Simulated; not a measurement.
# Single-point calculation of PaS

- system: PaS (2 atoms in the cell)
- method: DFT r2SCAN, scalar-relativistic, plane waves, PAW, spin-polarised

The structure was built on a prototype by a generator; it need not be a known phase. It belongs to a series of runs on one base structure; here: volume 29.480 Å³/atom. Figures and captions count atoms from 1; the log counts them from 0 in places.

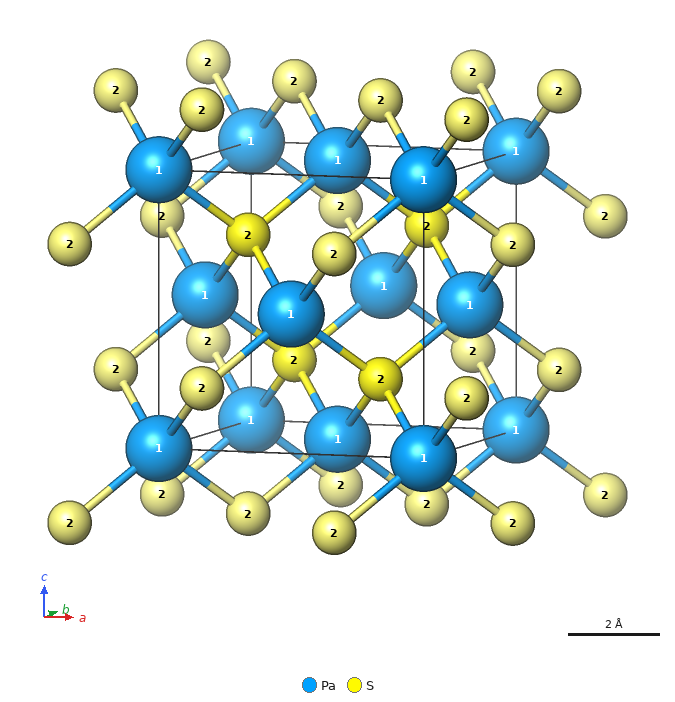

**Figure 1.** The structure as given in the input (ball-and-stick view of the cell 4 times as large as that of the calculation, set on its symmetry axes, seen slightly off an axis; neighbours outside the cell are drawn fainter; atoms are numbered from 1 in the order of the input).

Results in brief:

- outcome: converged
- space group (tolerance 0.01 Å): F-43m (216)
- electrons treated: 19
- free energy: −14565.1639 eV
- Fermi energy: 10.947 eV
- gap on the k-point mesh: none (metallic)
- net moment of the cell: 1.26 μB
- integrated absolute moment: 1.32 μB
- pressure: 0.38 GPa
- largest force (length of the vector): under 0.001 eV/Å
- hardware: 2 threads of Intel Xeon (Granite Rapids), 192 GiB of memory available, shared host
- wall time: 14 s (CPU time 26 s)
- peak memory: 0.63 GiB

Remarks:

The program warns: the state was not tested for a lower one. Spin–orbit coupling is left out, which matters for Pa.

The input:
```yaml
crystal:
  lattice:
    - [0.0, 3.0891866206, 3.0891866206]
    - [3.0891866206, 0.0, 3.0891866206]
    - [3.0891866206, 3.0891866206, 0.0]
  atoms:
    - { symbol: Pa, position: [0.0, 0.0, 0.0], spin: 1.0 }
    - { symbol: S, position: [0.25, 0.25, 0.25] }
basis:
  ecutwfc: 500
  ecutrho_ratio: 4
kpoints:
  mp_grid: { grid: [10, 10, 10] }
hamiltonian:
  xc: r2scan
scf:
  occupations: { method: gaussian, width: 0.05 }
output:
  forces: true
  stress: true
  eigenvalues: true
  populations: true
magnetization:
  spin_polarized: true
```

Launch command:
```bash
dft run input.yaml --threads 2 --pin off --max-ram 3072MiB --backend cpu --events-out ev --progress --plain --runs-dir out
```

Output:
```
Warning: where an SCF of this run starts from atoms to list the orders of its open shells, Pa (site 0, from 0) starts with 1.24 μB on its 5f shell, in the place of the 1.00 μB that the deck gives it: an open f shell starts with all that it can hold by Hund's first rule. To start from spheres of the given moment, type scf.initial_density.shell_occupations: []
Pa: projections on atomic orbitals take those of the free atom [Xe 4f14 5d10] 5f2 6s2 6p6 6d1 7s2, of charge +0.00 (hamiltonian.pseudopotentials.projection_atoms); the dataset's partial waves leave at most 6.5e-5 of an orbital's norm unspanned inside its sphere
band count auto-derived: 19 (N_el = 19.0; filled up to band 10; 14 by the electrons, moments and atoms)
Engine: dft, x86_64-unknown-linux-gnu
Pseudopotentials: kind: paw
Pseudopotential: Pa, paw, valence charge 13, recommended cutoff 500 eV (meta_gga), Pa.paw
Pseudopotential: S, paw, valence charge 6, recommended cutoff 500 eV (meta_gga), S.paw
Functional definition: r2SCAN
  parameter k0 = 0.174
  parameter k1 = 0.065
  parameter a1 = 4.9479
  exchange = r2scan_x(k0 = k0, k1 = k1, a1 = a1)
  correlation = r2scan_c
Crystal: 2 atoms, lattice volume = 58.961 Å³
Basis set: ecut = 500 eV, 1459 PW (Γ), exchange–correlation on 128×128×128 points (64 copies of the dense FFT grid, shifted against one another)
Bands: 19, of which v1, the nominal top of the filled ones, is band 10 counted from 1 (9 counted from 0)
Symmetry: 24 space group operations
Space group: F-43m (ITA 216), of the structure as read, at distance tolerance 3.9e-5 Å
Magnetic group: BNS 216.74 (UNI 1576), of the structure as read, at distance tolerance 3.9e-5 Å
k-points: 47 of 1000 (time reversal used)
Non-local potential: Pa, projectors of the file, l = 0: 3, l = 1: 2, l = 2: 2, l = 3: 3
Non-local potential: S, projectors of the file, l = 0: 2, l = 1: 2, l = 2: 2
PAW form: soft (Blöchl's): semilocal exchange-correlation on the pseudo side does not see the compensation charge
PAW frozen core: Pa, regenerated for the run's functional (the file was generated under x = pbe(κ = 0.804, μ = 0.2195149727645171), c = pbe(β = 0.06672455060314922))
PAW frozen core: S, regenerated for the run's functional (the file was generated under x = pbe(κ = 0.804, μ = 0.2195149727645171), c = pbe(β = 0.06672455060314922))
PAW one-centre angular grid: Pa, 2702 points (default); XC on 160 Gauss nodes
PAW one-centre angular grid: S, 302 points (default); XC on 160 Gauss nodes
Initial density: superposition of atomic densities (chi_scale 0.1, normalization cell, long waves kept (reshape's long-wave potential 0.00 eV rms))
Starting moments: Σ|m| = 1 μB on 1 of 2 sites
Initial wavefunctions: pseudopotential atomic-orbital guess
Functional: x = r2scan, c = r2scan; τ floored in thin density (d = 2e-4 eV/Å³)
iter 1 solved again at ethr=1.66e-3 eV; its pass at ethr=3.10e-3 eV (dr2=3.16e-1 eV) is discarded
SCF iter   1: F=—  HF=-14564.743326 eV  |F-HF|=—  |Δ(HF+E_count)|=         —  Δρ=2.36e-2 (↑2.36e-2 ↓1.54e-2)  dr2=3.22e-1  dr2_τ=7.28e-3  dr2_m=1.13e-1  M=1.211 μB ∫|m|=1.218 μB  β_m=1.00  ethr=1.66e-3  ⟨swp⟩=2.0  Hψ=12679  notcnv=0
Mixer restart at iter 1: flushing history
preconditioner: auto → Kerker (q_TF=auto, 2.259 Å⁻¹)  [metal: Δε(μ)=0.003 eV  Ē_g=7.085 eV  σ=0.050 eV  W_gap=0.04  n_scr=14 (ndim 8)  ℏωp=16.0 eV  f_vac=0.000  D(μ)=6.30/eV (n_scr^D=64)]
spin=Collinear: Kerker preconditioning applied to the charge; magnetization (m = ρ↑ − ρ↓) channel mixes plain (no charge-response kernel on spin).
SCF iter   2: F=—  HF=-14564.911095 eV  |F-HF|=—  |Δ(HF+E_count)|=   1.68e-1  Δρ=1.19e-2 (↑1.19e-2 ↓1.04e-2)  dr2=2.09e-1  dr2_τ=1.53e-3  dr2_m=2.48e-3  M=1.173 μB ∫|m|=1.196 μB  β_m=1.00  ethr=1.66e-3  ⟨swp⟩=2.3  Hψ=3154  notcnv=0  κ⁻¹=1.0e0(r=1)
SCF iter   3: F=—  HF=-14565.155806 eV  |F-HF|=—  |Δ(HF+E_count)|=         —  Δρ=1.17e-2 (↑1.17e-2 ↓8.23e-3)  dr2=1.26e-1  dr2_τ=1.45e-3  dr2_m=1.80e-2  M=1.231 μB ∫|m|=1.279 μB  β_m=1.00  ethr=1.10e-3  ⟨swp⟩=2.0  Hψ=3034  notcnv=0  defer=76
Mixer restart at iter 3: flushing history
SCF iter   4: F=—  HF=-14565.131831 eV  |F-HF|=—  |Δ(HF+E_count)|=   2.40e-2  Δρ=4.32e-3 (↑4.32e-3 ↓2.48e-3)  dr2=3.85e-2  dr2_τ=1.16e-4  dr2_m=1.32e-3  M=1.230 μB ∫|m|=1.286 μB  β_m=1.00  ethr=2.63e-4  ⟨swp⟩=2.4  Hψ=3413  notcnv=0  defer=77
SCF iter   5: F=—  HF=-14565.141591 eV  |F-HF|=—  |Δ(HF+E_count)|=   9.76e-3  Δρ=3.02e-3 (↑3.02e-3 ↓2.50e-3)  dr2=3.01e-2  dr2_τ=6.98e-5  dr2_m=1.05e-4  M=1.225 μB ∫|m|=1.285 μB  β_m=1.00  ethr=2.03e-4  ⟨swp⟩=2.0  Hψ=2864  notcnv=0  defer=77  κ⁻¹=1.0e0(r=1)
SCF iter   6: F=—  HF=-14565.160167 eV  |F-HF|=—  |Δ(HF+E_count)|=   1.86e-2  Δρ=1.51e-3 (↑1.32e-3 ↓1.51e-3)  dr2=8.61e-3  dr2_τ=2.42e-5  dr2_m=7.57e-5  M=1.224 μB ∫|m|=1.291 μB  β_m=1.00  ethr=1.59e-4  ⟨swp⟩=2.2  Hψ=3228  notcnv=0  defer=77  κ⁻¹=5.7e-2(r=2)
SCF iter   7: F=—  HF=-14565.162123 eV  |F-HF|=—  |Δ(HF+E_count)|=   1.96e-3  Δρ=9.76e-4 (↑9.76e-4 ↓7.88e-4)  dr2=1.17e-3  dr2_τ=1.25e-5  dr2_m=3.87e-5  M=1.247 μB ∫|m|=1.313 μB  β_m=1.00  ethr=4.53e-5  ⟨swp⟩=2.0  Hψ=3637  notcnv=0  defer=79  κ⁻¹=6.7e-3(r=3)
SCF iter   8: F=—  HF=-14565.163227 eV  |F-HF|=—  |Δ(HF+E_count)|=   1.10e-3  Δρ=5.03e-4 (↑3.56e-4 ↓5.03e-4)  dr2=3.43e-4  dr2_τ=2.30e-6  dr2_m=1.08e-5  M=1.270 μB ∫|m|=1.332 μB  β_m=1.00  ethr=6.18e-6  ⟨swp⟩=2.8  Hψ=3086  notcnv=0  defer=81  κ⁻¹=2.1e-3(r=4)
SCF iter   9: F=—  HF=-14565.163529 eV  |F-HF|=—  |Δ(HF+E_count)|=   3.02e-4  Δρ=2.96e-4 (↑2.96e-4 ↓1.90e-4)  dr2=1.12e-4  dr2_τ=8.00e-7  dr2_m=6.17e-6  M=1.278 μB ∫|m|=1.340 μB  β_m=1.00  ethr=1.81e-6  ⟨swp⟩=2.1  Hψ=2532  notcnv=0  defer=86  κ⁻¹=6.6e-4(r=5)
SCF iter  10: F=—  HF=-14565.163771 eV  |F-HF|=—  |Δ(HF+E_count)|=   2.42e-4  Δρ=1.88e-4 (↑1.88e-4 ↓1.21e-4)  dr2=6.32e-5  dr2_τ=4.06e-7  dr2_m=1.98e-6  M=1.270 μB ∫|m|=1.332 μB  β_m=1.00  ethr=5.90e-7  ⟨swp⟩=2.5  Hψ=2738  notcnv=0  defer=86  κ⁻¹=2.6e-4(r=6)
SCF iter  11: F=—  HF=-14565.163835 eV  |F-HF|=—  |Δ(HF+E_count)|=   6.41e-5  Δρ=1.22e-4 (↑1.22e-4 ↓9.34e-5)  dr2=3.23e-5  dr2_τ=9.79e-8  dr2_m=4.95e-7  M=1.263 μB ∫|m|=1.325 μB  β_m=1.00  ethr=3.33e-7  ⟨swp⟩=2.0  Hψ=2421  notcnv=0  defer=86  κ⁻¹=5.8e-5(r=7)
SCF iter  12: F=—  HF=-14565.163914 eV  |F-HF|=—  |Δ(HF+E_count)|=   7.81e-5  Δρ=5.43e-5 (↑4.98e-5 ↓5.43e-5)  dr2=7.76e-6  dr2_τ=1.88e-8  dr2_m=5.69e-7  M=1.260 μB ∫|m|=1.322 μB  β_m=1.00  ethr=1.70e-7  ⟨swp⟩=2.0  Hψ=2714  notcnv=0  defer=87  κ⁻¹=2.1e-5(r=8)
SCF iter  13: F=—  HF=-14565.412957 eV  |F-HF|=—  |Δ(HF+E_count)|=         —  Δρ=1.26e-2 (↑1.26e-2 ↓1.56e-3)  dr2=2.47e-2  dr2_τ=3.36e-3  dr2_m=2.18e-2  M=1.423 μB ∫|m|=1.450 μB  β_m=1.00  ethr=4.08e-8  ⟨swp⟩=2.0  Hψ=2641  notcnv=0  defer=87
Mixer restart at iter 13: flushing history
SCF iter  14: F=—  HF=-14564.966124 eV  |F-HF|=—  |Δ(HF+E_count)|=         —  Δρ=2.78e-3 (↑2.78e-3 ↓2.58e-3)  dr2=2.38e-3  dr2_τ=1.32e-4  dr2_m=3.08e-3  M=1.584 μB ∫|m|=1.609 μB  β_m=1.00  ethr=2.63e-4  ⟨swp⟩=2.6  Hψ=3536  notcnv=0  defer=98
Mixer restart at iter 14: flushing history
SCF iter  15: F=—  HF=-14565.028167 eV  |F-HF|=—  |Δ(HF+E_count)|=         —  Δρ=5.86e-3 (↑5.86e-3 ↓2.23e-3)  dr2=5.17e-3  dr2_τ=7.03e-4  dr2_m=5.66e-3  M=1.484 μB ∫|m|=1.522 μB  ethr=2.63e-4  ⟨swp⟩=2.0  Hψ=2886  notcnv=0  defer=113
Mixer restart at iter 15: flushing history
SCF iter  16: F=—  HF=-14565.163921 eV  |F-HF|=—  |Δ(HF+E_count)|=         —  Δρ=2.50e-5 (↑1.73e-5 ↓2.50e-5)  dr2=8.34e-7  dr2_τ=4.00e-9  dr2_m=8.87e-8  M=1.262 μB ∫|m|=1.324 μB  β_m=1.00  ethr=4.08e-8  ⟨swp⟩=4.0  Hψ=5508  notcnv=0  defer=83
SCF iter  17: F=—  HF=-14565.163922 eV  |F-HF|=—  |Δ(HF+E_count)|=   9.35e-7  Δρ=1.61e-5 (↑1.25e-5 ↓1.61e-5)  dr2=5.83e-7  dr2_τ=1.54e-9  dr2_m=1.61e-8  M=1.262 μB ∫|m|=1.324 μB  β_m=1.00  ethr=4.39e-9  ⟨swp⟩=2.8  Hψ=3403  notcnv=0  defer=84  κ⁻¹=1.0e0(r=1)
SCF iter  18: F=—  HF=-14565.163923 eV  |F-HF|=—  |Δ(HF+E_count)|=   5.86e-7  Δρ=9.44e-6 (↑9.44e-6 ↓7.99e-6)  dr2=2.55e-7  dr2_τ=8.29e-10  dr2_m=5.53e-9  M=1.262 μB ∫|m|=1.324 μB  β_m=1.00  ethr=3.07e-9  ⟨swp⟩=2.0  Hψ=2580  notcnv=0  defer=84  κ⁻¹=3.4e-1(r=2)
SCF iter  19: F=—  HF=-14565.163923 eV  |F-HF|=—  |Δ(HF+E_count)|=   1.55e-7  Δρ=5.98e-6 (↑5.98e-6 ↓4.45e-6)  dr2=5.90e-8  dr2_τ=2.94e-10  dr2_m=7.60e-9  M=1.262 μB ∫|m|=1.324 μB  β_m=1.00  ethr=1.34e-9  ⟨swp⟩=2.5  Hψ=2650  notcnv=0  defer=84  κ⁻¹=7.0e-2(r=3)
SCF iter  20: F=—  HF=-14565.163923 eV  |F-HF|=—  |Δ(HF+E_count)|=   1.08e-7  Δρ=3.67e-6 (↑3.67e-6 ↓2.10e-6)  dr2=2.71e-8  dr2_τ=9.77e-11  dr2_m=1.40e-9  M=1.262 μB ∫|m|=1.324 μB  β_m=1.00  ethr=3.11e-10  ⟨swp⟩=2.0  Hψ=2588  notcnv=0  defer=84  κ⁻¹=7.7e-3(r=4)
SCF iter  21: F=—  HF=-14565.163923 eV  |F-HF|=—  |Δ(HF+E_count)|=   5.07e-8  Δρ=9.68e-6 (↑9.68e-6 ↓1.73e-6)  dr2=1.14e-7  dr2_τ=7.76e-10  dr2_m=1.09e-8  M=1.262 μB ∫|m|=1.324 μB  β_m=1.00  ethr=1.42e-10  ⟨swp⟩=2.1  Hψ=2593  notcnv=0  defer=84  κ⁻¹=3.5e-3(r=5)
SCF iter  22: F=-14565.163923 eV  HF=-14565.163923 eV  |F-HF|=4.67e-9  |Δ(HF+E_count)|=   2.87e-8  Δρ=2.16e-6 (↑2.16e-6 ↓1.89e-6)  dr2=1.46e-8  dr2_τ=4.42e-11  dr2_m=3.54e-10  M=1.262 μB ∫|m|=1.324 μB  ethr=1.42e-10  ⟨swp⟩=6.0  Hψ=8001  notcnv=0
SCF 1 converged in 22 iterations: F = -14565.163923 eV  dr2 = 1.46e-8
  greatest PAW one-centre occupation: 0.979 electrons in one spin orbital (limit 2), on the Pa atom at site 0 (counted from 0), in its partial waves of l = 0
this state was not tested for a lower state beside it, because the mixer in use, unlike msr1, does not test its closes by its own steps (another_mixer; see scf.mixing.algorithm and scf.lower_state_search)
SCF converged after 22 iterations
Magnetization: 1.2623 μB (10.1312 up, 8.8688 down)
Absolute magnetization: 1.3246 μB (∫|ρ↑−ρ↓|, with the PAW one-centre terms)
Spin contamination: 0.0572 ħ² per cell (⟨S²⟩ above its minimum at these occupations)
Per-site moments (μB) at R_I (Å): [(0.9206290379070268, 1.1035670623191227), (0.007190241955634465, 1.1035670623191227)]
Free energy (F): -14565.163923 eV
Harris-Foulkes:  -14565.163923 eV  (|F-HF|=4.67e-9)
Internal energy: -14565.160394 eV  (E = F + TS)
E sigma→0 (E₀):  -14565.162159 eV
Entropy (-TS):   -0.003529 eV (-1.764 meV/atom)
Fermi energy:    10.946659 eV
--- Per-component energies (eV) ---
  E_band       = -60.514219
  E_kinetic    = 353.855421
  E_local      = -729.973730  (includes V_loc(G=0)·N_el)
  E_nonlocal   = 223.034873
  E_hartree    = 236.548069
  E_xc         = -308.806505
  E_vxc        = -284.470793  (∫ρ·V_xc dr)
  E_paw        = -13098.834337  (= ΣΔE_a)
  E_vpaw       = -110.231661  (= ΣTr[D̂ρ^β])
  E_aug_tail   = 0.000003  (compensation charges beyond the density's cutoff)
  E_vtau       = 14.178609  (kinetic-family band-sum trace: ∫τ·v_τ [+ j·A + Jᵃ·Aᵃ] dr)
  E_ewald      = -1241.071366
  E_core_change = 0.087178  (= ΣΔE_core)
  E_smearing   = -0.003529  (= −TS)
  E_closure    = -0.000000  (closes the sum)
  Σ components = -14565.163923   (vs F -14565.163923, Δ=0.00e0)
--- Forces (eV/Å), atoms counted from 1 ---
  atom   1  Pa     0.00000000    -0.00000000    -0.00000000
  atom   2  S     -0.00000000     0.00000000    -0.00000000
  max |Σ_I F_I| component: 5.27e-16 eV/Å
--- Stress (GPa, compression-positive) ---
        0.377371       0.000000      -0.000000
        0.000000       0.377371      -0.000000
       -0.000000      -0.000000       0.377371
  P = ⅓ Tr σ = 0.3774 GPa (3.774 kbar)
--- Band table (eV; the first three rows and the last of 94) ---
  k-point 0 ↑: bands = ["-32.9057", "-9.0424", "-9.0424", "-9.0424", "-4.3261", "5.1758", "5.1758", "5.1758", "9.1152", "11.1158", "11.1158", "11.1158", "12.1949", "12.1949", "12.1949", "12.2103", "12.2103", "12.5686", "16.5092"]
  k-point 1 ↑: bands = ["-32.9040", "-9.1342", "-9.0502", "-9.0502", "-4.2067", "5.1396", "5.2296", "5.2296", "9.2967", "11.0887", "11.1136", "11.1136", "11.9657", "11.9657", "12.1967", "12.3804", "12.3804", "12.7162", "16.2777"]
  k-point 2 ↑: bands = ["-32.8995", "-9.3550", "-9.0704", "-9.0704", "-3.9201", "5.1322", "5.3690", "5.3690", "9.6622", "11.0110", "11.1176", "11.1176", "11.7324", "11.7324", "12.2014", "12.5232", "12.5232", "13.1531", "15.7507"]
  k-point 46 ↓: bands = ["-32.2792", "-9.3974", "-8.8199", "-8.7371", "-2.8221", "5.2892", "6.1212", "6.7711", "10.3772", "11.2176", "11.5250", "11.9503", "11.9951", "12.3993", "12.4425", "12.7324", "13.0598", "14.3660", "15.4266"]
--- Löwdin populations: 2 sites ---
  site symbol       q [e]    m [muB]
     0     Pa     13.0122     1.3024
     1      S      5.8782    -0.0529
  spilling = 0.005768 (of n_electrons = 19.000000)
```

File populations.tsv:
```
# site	symbol	l	j	q_up	q_dn
# orbitals = lowdin
# n_electrons = 19.000000
# spilling = 0.005768
# projection_atom_Pa: [Xe 4f14 5d10] 5f2 6s2 6p6 6d1 7s2
0	Pa	0_6S	-	0.975947	0.976286
0	Pa	0_7S	-	0.282013	0.265472
0	Pa	1_6P	-	2.981157	2.980410
0	Pa	2_6D	-	1.499532	1.297808
0	Pa	3_5F	-	1.418667	0.334941
1	S	0_3S	-	0.755520	0.764379
1	S	1_3P	-	2.157129	2.201156
```

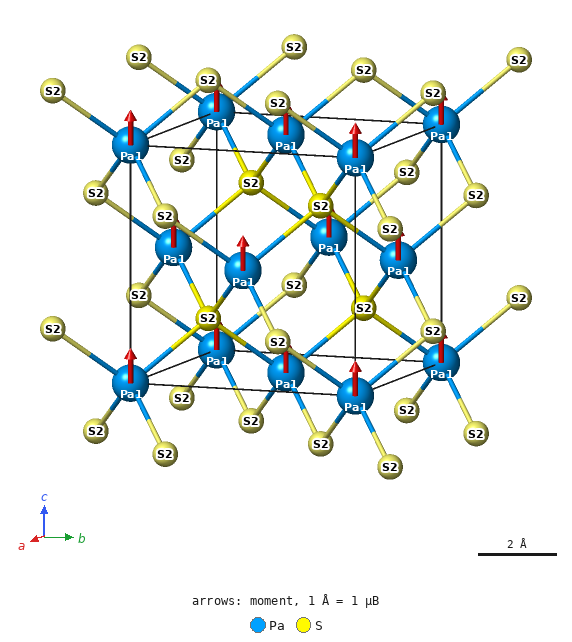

**Figure 2.** Magnetic moments of the sites as red arrows (ball-and-stick view of the cell 4 times as large as that of the calculation, set on its symmetry axes, seen slightly off an axis; neighbours outside the cell are drawn fainter; atoms are numbered from 1 in the order of the input); small moments hardly show. The run is collinear, so the axis drawn is arbitrary. Site moments: Pa1 (0.92 μB). They are counted near the atoms and needn't add up to the moment of the cell.
